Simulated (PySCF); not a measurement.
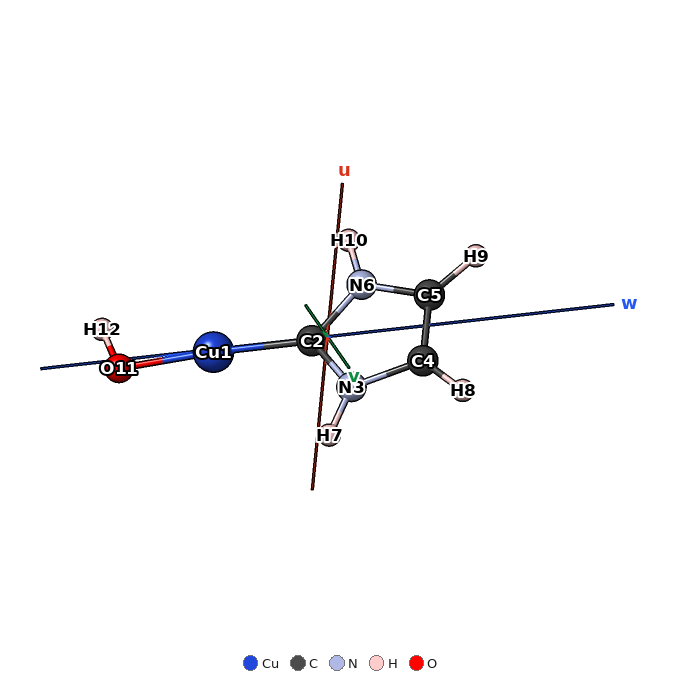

The lines u, v and w are the principal axes of the static dipole polarisability. The species is neutral and a spin singlet. The geometry was computed by an optimisation with PBE0-D3(BJ)/def2-SVP. No frequency run is at hand to confirm it as a minimum. Computed with CAM-B3LYP/def2-SVPD (PySCF 2.14.0).

Question. Along which axis is the molecule most polarisable, and along which least?

Answer. Most along w (in the molecular plane, nearly parallel to the Cu1–C2 bond), least along v (normal to the molecular plane).

Question. Give the three principal values.

Answer. u 74.8, v 54.7, w 104.9 bohr³; mean 78.1, anisotropy 43.8 bohr³.

Run time: the TDDFT CAM-B3LYP/def2-SVPD run behind this (12 atoms in its input) took 6.1 min of wall time on one thread of Intel Xeon at 2.5 GHz, with a peak memory of 1.2 GiB. The host was shared with other jobs, which can slow a run.
